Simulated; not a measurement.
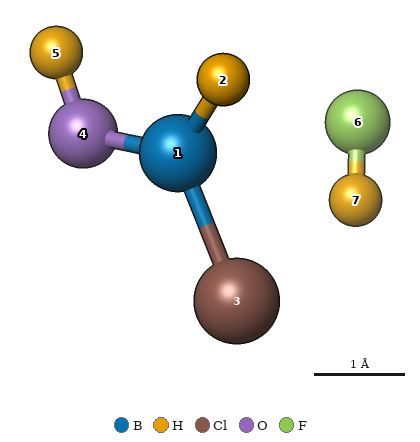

Fig. 1: The input geometry (ball-and-stick view, seen at a tilt; atoms are numbered from 1 in the order of the input). Bond lengths as drawn: B–Cl 1.78 Å, B–H 1.19 Å, B–O 1.33 Å, F–H 0.92 Å and H–O 0.95 Å.

# Nudged elastic band, with input and output: BH3ClOF

- system: BH3ClOF
- method: RKS BHLYP/def2-SVP

It belongs to a series of runs on one base structure; here: band between the two ends. Figures and captions count atoms from 1; the log counts them from 0 in places.

## Input
```yaml
crystal:
  periodic: [false, false, false]
  atoms:
    - { symbol: B, position_ang: [-0.047075, -0.481131, 0.006652] }
    - { symbol: H, position_ang: [-0.151157, -1.055002, 1.045755] }
    - { symbol: Cl, position_ang: [1.572221, 0.052353, -0.50319] }
    - { symbol: O, position_ang: [-1.051874, -0.250731, -0.828903] }
    - { symbol: H, position_ang: [-1.903226, -0.532764, -0.500794] }
    - { symbol: F, position_ang: [0.005694, 1.942315, 1.343124] }
    - { symbol: H, position_ang: [0.774814, 1.821559, 0.856254] }
basis:
  gaussian: { orbitals: def2-SVP }
hamiltonian:
  xc: { name: BHLYP }
neb:
  order_check: false
  images: 5
  f_tol: 0.05
  max_iterations: 60
  final_atoms:
    - { symbol: B, position_ang: [-0.20584106, 0.46561141, -0.6333636] }
    - { symbol: H, position_ang: [0.66867007, 0.00621361, 3.0410033] }
    - { symbol: Cl, position_ang: [1.16722207, -0.16547623, -1.5458155] }
    - { symbol: O, position_ang: [-1.43454605, -0.02655496, -0.76124302] }
    - { symbol: H, position_ang: [-1.51686178, -0.74796179, -1.3799535] }
    - { symbol: F, position_ang: [-0.00064833, 1.45590143, 0.19848375] }
    - { symbol: H, position_ang: [0.52140207, 0.50886551, 2.49978657] }
  initial_path:
    images:
      - { positions_ang: [[-0.047075, -0.481131, 0.006652], [-0.151157, -1.055002, 1.045755], [1.572221, 0.052353, -0.50319], [-1.051874, -0.250731, -0.828903], [-1.903226, -0.532764, -0.500794], [0.005694, 1.942315, 1.343124], [0.774814, 1.821559, 0.856254]] }
      - { positions_ang: [[-0.02873123, -0.31589191, 0.0011114], [-0.11366831, -0.73226903, 1.20583027], [1.5968558, 0.06380006, -0.63143003], [-1.0983099, -0.14956924, -0.80284438], [-1.83532509, -0.62492896, -0.53853537], [0.11202387, 1.78754525, 1.09821517], [0.56655186, 1.46791282, 1.08655095]] }
      - { positions_ang: [[-0.01038745, -0.15065281, -0.0044292], [-0.07617963, -0.40953605, 1.36590553], [1.6214906, 0.07524712, -0.75967007], [-1.1447458, -0.04840748, -0.77678576], [-1.76742418, -0.71709393, -0.57627675], [0.21835374, 1.63277551, 0.85330634], [0.35828972, 1.11426664, 1.3168479]] }
      - { positions_ang: [[0.00795632, 0.01458628, -0.0099698], [-0.03869094, -0.08680308, 1.5259808], [1.64612539, 0.08669419, -0.8879101], [-1.1911817, 0.05275429, -0.75072713], [-1.69952327, -0.80925889, -0.61401812], [0.32468361, 1.47800576, 0.60839751], [0.15002757, 0.76062046, 1.54714485]] }
      - { positions_ang: [[-0.06330947, 0.16492799, -0.21776773], [0.19709607, -0.05579752, 2.0309883], [1.48649095, 0.00263738, -1.1072119], [-1.27230315, 0.02631787, -0.75423243], [-1.63863611, -0.78882652, -0.86932991], [0.21623963, 1.47063765, 0.47175959], [0.27381907, 0.67670214, 1.86469209]] }
      - { positions_ang: [[-0.13457526, 0.3152697, -0.42556566], [0.43288307, -0.02479195, 2.5359958], [1.32685651, -0.08141942, -1.3265137], [-1.3534246, -0.00011854, -0.75773772], [-1.57774894, -0.76839415, -1.12464171], [0.10779565, 1.46326954, 0.33512167], [0.39761057, 0.59278383, 2.18223933]] }
      - { positions_ang: [[-0.20584106, 0.46561141, -0.6333636], [0.66867007, 0.00621361, 3.0410033], [1.16722207, -0.16547623, -1.5458155], [-1.43454605, -0.02655496, -0.76124302], [-1.51686178, -0.74796179, -1.3799535], [-0.00064833, 1.45590143, 0.19848375], [0.52140207, 0.50886551, 2.49978657]] }
```

Hardware: 1 thread of Arm Neoverse V1, 24 GiB of memory available, shared host.

Launch command:
```bash
dft run input.yaml --threads 1 --pin off --max-ram 2048MiB --backend cpu --events-out ev --progress --plain --runs-dir out
```

## The program's output
```
Engine: dft, aarch64-unknown-linux-gnu
Functional definition: BHLYP
  parameter a = 0.5
  exchange = (1 - a)*b88_x + a*exact_x
  correlation = lyp_c
779 factors; integrals over basis functions are off by at most 3.0e-4 eV
mean field evaluation 1: about -18000.1539 eV, gradient 4.5e1 eV
mean field evaluation 2: about -17999.4761 eV, gradient 5.1e1 eV
mean field evaluation 4: about -18003.5715 eV, gradient 1.6e0 eV
mean field evaluation 8: about -18003.6494 eV, gradient 1.4e-1 eV
mean field evaluation 16: about -18003.6495 eV, gradient 6.1e-5 eV
mean field -18003.64945479 eV, -661.6219141517 hartree, gradient 6.1e-5 eV, S^2 0.000000; 0 other end points of the search recorded, 0 dependent functions left out
the calculation of the forces begins
reference -18003.64958581 eV, -661.6219189667 hartree; 21, 21 occupied and 54, 54 virtual orbitals, 779 factors
778 factors; integrals over basis functions are off by at most 6.5e-4 eV
mean field -18004.83687572 eV, -661.6655510659 hartree, gradient 7.8e-5 eV, S^2 0.000000; 0 other end points of the search recorded, 0 dependent functions left out
[... from here on the field's lines of each further geometry are left out, up to the last ...]
NEB iter   1: max|band force component| = 8.492e1 eV/Å  barrier→ = 12.2196 eV  barrier← = 13.4070 eV  Δτ_max = 0.2000 Å  (181 SCF iters)
NEB iter   2: max|band force component| = 1.641e1 eV/Å  barrier→ = 2.0183 eV  barrier← = 3.2057 eV  Δτ_max = 0.2000 Å  (159 SCF iters)
NEB iter   3: max|band force component| = 9.488e0 eV/Å  barrier→ = 1.2893 eV  barrier← = 2.4767 eV  Δτ_max = 0.1944 Å  (167 SCF iters)
NEB iter   4: max|band force component| = 2.579e0 eV/Å  barrier→ = 1.2593 eV  barrier← = 2.4467 eV  Δτ_max = 0.1536 Å  (157 SCF iters)
NEB iter   5: max|band force component| = 1.823e0 eV/Å  barrier→ = 1.1073 eV  barrier← = 2.2947 eV  Δτ_max = 0.2000 Å  (152 SCF iters)
NEB iter   6: max|band force component| = 4.137e0 eV/Å  barrier→ = 0.8072 eV  barrier← = 1.9946 eV  Δτ_max = 0.0948 Å  (150 SCF iters)
NEB iter   7: max|band force component| = 1.754e0 eV/Å  barrier→ = 0.7085 eV  barrier← = 1.8959 eV  Δτ_max = 0.1886 Å  (155 SCF iters)
NEB iter   8: max|band force component| = 1.081e0 eV/Å  barrier→ = 0.6451 eV  barrier← = 1.8325 eV  Δτ_max = 0.1908 Å  (153 SCF iters)
NEB iter   9: max|band force component| = 8.505e-1 eV/Å  barrier→ = 0.5632 eV  barrier← = 1.7506 eV  Δτ_max = 0.1924 Å  (154 SCF iters)
NEB iter  10: max|band force component| = 7.438e-1 eV/Å  barrier→ = 0.5320 eV  barrier← = 1.7194 eV  Δτ_max = 0.1933 Å  (155 SCF iters)
NEB iter  11: max|band force component| = 9.255e-1 eV/Å  barrier→ = 0.5002 eV  barrier← = 1.6876 eV  Δτ_max = 0.0973 Å  (153 SCF iters)
NEB iter  12: max|band force component| = 6.112e-1 eV/Å  barrier→ = 0.4155 eV  barrier← = 1.6029 eV  Δτ_max = 0.0970 Å  (156 SCF iters)
NEB iter  13: max|band force component| = 6.579e-1 eV/Å  barrier→ = 0.3587 eV  barrier← = 1.5462 eV  CI = image 2  Δτ_max = 0.0963 Å  (155 SCF iters)
NEB iter  14: max|band force component| = 6.935e-1 eV/Å  barrier→ = 0.3762 eV  barrier← = 1.5636 eV  CI = image 2  Δτ_max = 0.1935 Å  (147 SCF iters)
NEB iter  15: max|band force component| = 1.529e0 eV/Å  barrier→ = 0.5699 eV  barrier← = 1.7573 eV  CI = image 2  Δτ_max = 0.1907 Å  (146 SCF iters)
NEB iter  16: max|band force component| = 2.872e0 eV/Å  barrier→ = 0.9021 eV  barrier← = 2.0896 eV  CI = image 2  Δτ_max = 0.1977 Å  (145 SCF iters)
NEB iter  17: max|band force component| = 2.724e0 eV/Å  barrier→ = 1.3558 eV  barrier← = 2.5432 eV  CI = image 2  Δτ_max = 0.2000 Å  (147 SCF iters)
NEB iter  18: max|band force component| = 1.804e0 eV/Å  barrier→ = 1.3997 eV  barrier← = 2.5871 eV  CI = image 2  Δτ_max = 0.2000 Å  (148 SCF iters)
NEB iter  19: max|band force component| = 1.388e0 eV/Å  barrier→ = 1.3530 eV  barrier← = 2.5404 eV  CI = image 2  Δτ_max = 0.1157 Å  (145 SCF iters)
NEB iter  20: max|band force component| = 3.605e-1 eV/Å  barrier→ = 1.3556 eV  barrier← = 2.5431 eV  CI = image 2  Δτ_max = 0.2000 Å  (147 SCF iters)
NEB iter  21: max|band force component| = 4.626e-1 eV/Å  barrier→ = 1.3452 eV  barrier← = 2.5326 eV  CI = image 2  Δτ_max = 0.1010 Å  (147 SCF iters)
NEB iter  22: max|band force component| = 1.768e-1 eV/Å  barrier→ = 1.3418 eV  barrier← = 2.5292 eV  CI = image 2  Δτ_max = 0.0149 Å  (135 SCF iters)
NEB iter  23: max|band force component| = 1.300e-1 eV/Å  barrier→ = 1.3399 eV  barrier← = 2.5273 eV  CI = image 2  Δτ_max = 0.0236 Å  (130 SCF iters)
the calculation of the forces begins
reference -18004.83291786 eV, -661.6654056171 hartree; 21, 21 occupied and 54, 54 virtual orbitals, 780 factors
779 factors; integrals over basis functions are off by at most 1.9e-3 eV
mean field -18002.31041697 eV, -661.5727054196 hartree, gradient 1.4e-5 eV, S^2 0.000000; 1 other end points of the search recorded, 0 dependent functions left out
the calculation of the forces begins
reference -18002.31054598 eV, -661.5727101604 hartree; 21, 21 occupied and 54, 54 virtual orbitals, 779 factors
NEB iter  24: max|band force component| = 4.068e-2 eV/Å  barrier→ = 1.3390 eV  barrier← = 2.5265 eV  CI = image 2  Δτ_max = 0.0000 Å  (267 SCF iters)
```

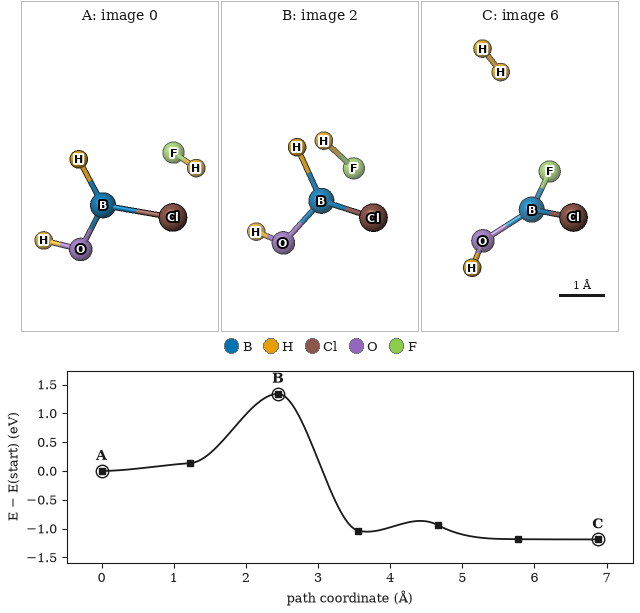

Fig. 2: Images of the last band (counted from 0; ball-and-stick, seen at a tilt) above the energy along the path; the line is a cubic interpolation that uses the forces. The highest image is number 2, 1.339 eV above the start and 2.526 eV above the end (the climbing image); the end lies 1.187 eV below the start. The path is 6.88 Å long. The band converged in 24 iterations.

```
Total energy: -18002.31054598 eV, -661.5727101604 hartree
Atom 0 at     0.116192     0.092391    -0.026878 Å, force    -0.040668    -0.000967     0.026117 eV/Å
Atom 1 at     0.165351    -0.339725     1.251489 Å, force     0.007615    -0.016192     0.013379 eV/Å
Atom 2 at     1.709309    -0.063544    -0.772435 Å, force     0.031655     0.004564    -0.020238 eV/Å
Atom 3 at    -0.972782    -0.284621    -0.718791 Å, force    -0.004762    -0.009486     0.008730 eV/Å
Atom 4 at    -1.808900    -0.175582    -0.274072 Å, force    -0.000989     0.006765    -0.019353 eV/Å
Atom 5 at    -0.068641     1.581397     0.628889 Å, force     0.006090    -0.004931     0.012179 eV/Å
Atom 6 at     0.058868     0.686283     1.330696 Å, force     0.001059     0.020247    -0.020813 eV/Å
Dipole moment:    -0.424541    -0.074721     0.509727 e Å
this run last wrote the band of iteration 24 to [file]
```

## The last band as extended XYZ (Å, eV, eV/Å)
```
7
Properties=species:S:1:pos:R:3:forces:R:3 image=0 energy=-18003.64945
B    -0.0471   -0.4811    0.0067   -0.0250   0.0058   0.0054
H    -0.1512   -1.0550    1.0458    0.0010  -0.0033  -0.0073
Cl    1.5722    0.0524   -0.5032    0.0078  -0.0008  -0.0042
O    -1.0519   -0.2507   -0.8289    0.0120  -0.0052   0.0056
H    -1.9032   -0.5328   -0.5008    0.0038   0.0005   0.0008
F     0.0057    1.9423    1.3431   -0.0114   0.0000   0.0087
H     0.7748    1.8216    0.8563    0.0118   0.0028  -0.0090
7
Properties=species:S:1:pos:R:3:forces:R:3 image=1 energy=-18003.51493
B     0.0691   -0.3805   -0.1286    0.0125  -0.0516  -0.0247
H     0.0699   -0.6009    1.0495   -0.0230  -0.0156  -0.0188
Cl    1.6264   -0.2345   -0.9328   -0.0163  -0.0133  -0.0130
O    -1.0419   -0.3133   -0.8549    0.0129   0.0002   0.0163
H    -1.8429   -0.3537   -0.3372   -0.0074  -0.0209  -0.0288
F    -0.1035    1.9679    1.0605   -0.0039   0.0292   0.0478
H     0.4223    1.4116    1.5624    0.0251   0.0719   0.0213
7
Properties=species:S:1:pos:R:3:forces:R:3 image=2 energy=-18002.31042
B     0.1162    0.0924   -0.0269   -0.0407  -0.0010   0.0261
H     0.1654   -0.3397    1.2515    0.0076  -0.0162   0.0134
Cl    1.7093   -0.0635   -0.7724    0.0317   0.0046  -0.0202
O    -0.9728   -0.2846   -0.7188   -0.0048  -0.0095   0.0087
H    -1.8089   -0.1756   -0.2741   -0.0010   0.0068  -0.0194
F    -0.0686    1.5814    0.6289    0.0061  -0.0049   0.0122
H     0.0589    0.6863    1.3307    0.0011   0.0202  -0.0208
7
Properties=species:S:1:pos:R:3:forces:R:3 image=3 energy=-18004.68431
B     0.0754    0.4608   -0.4027   -0.0311   0.1724  -0.1913
H     0.1631   -0.4686    1.7273    0.0049  -0.0508   0.2425
Cl    1.7188    0.0369   -0.8395   -0.0011   0.0186  -0.0459
O    -0.9272   -0.3568   -0.7175   -0.0025  -0.0251   0.0232
H    -1.7827   -0.0675   -0.4035    0.0157   0.0402  -0.0492
F    -0.1462    1.6254    0.1869   -0.0172   0.0389  -0.2381
H     0.0982    0.2664    1.8679    0.0313  -0.1942   0.2589
7
Properties=species:S:1:pos:R:3:forces:R:3 image=4 energy=-18004.58964
B    -0.0029    0.6243   -0.4218   -0.0846   0.1725  -0.0342
H     0.2172   -0.4329    1.7216    0.0392  -0.0140   0.1909
Cl    1.5175   -0.1650   -0.8524   -0.2090  -0.1624  -0.0589
O    -1.2253    0.1136   -0.4972   -0.2465   0.4170   0.0903
H    -1.4531   -0.7970   -0.4161    0.3071  -0.5644  -0.2772
F     0.0677    1.8772   -0.0376    0.2022   0.1823  -0.0993
H     0.0783    0.2764    1.9224   -0.0083  -0.0310   0.1884
7
Properties=species:S:1:pos:R:3:forces:R:3 image=5 energy=-18004.83278
B    -0.1365    0.5824   -0.5383    0.0004   0.0013  -0.0005
H     0.4555   -0.2794    2.3786    0.0024   0.0013   0.0070
Cl    1.2896   -0.2468   -1.1681   -0.0027  -0.0014  -0.0026
O    -1.3502    0.0395   -0.5732   -0.0033  -0.0016  -0.0026
H    -1.3895   -0.8336   -0.9549    0.0008   0.0000  -0.0068
F     0.0117    1.7777   -0.0261    0.0005  -0.0009   0.0010
H     0.3188    0.4568    2.3010    0.0019   0.0012   0.0044
7
Properties=species:S:1:pos:R:3:forces:R:3 image=6 energy=-18004.83688
B    -0.2058    0.4656   -0.6334    0.0029  -0.0055  -0.0051
H     0.6687    0.0062    3.0410   -0.0001   0.0017   0.0004
Cl    1.1672   -0.1655   -1.5458   -0.0024   0.0033   0.0030
O    -1.4345   -0.0266   -0.7612   -0.0026  -0.0036  -0.0018
H    -1.5169   -0.7480   -1.3800   -0.0004   0.0032   0.0015
F    -0.0006    1.4559    0.1985    0.0024   0.0023   0.0018
H     0.5214    0.5089    2.4998    0.0002  -0.0014   0.0002
```

## Summary

```tsv
quantity	value
outcome	converged
highest image above the start	1.339 eV
highest image above the end	2.526 eV
wall time	5 min
peak memory	0.16 GiB
```

## Remarks

Whether the highest image is a saddle point, and of what order, was not checked.
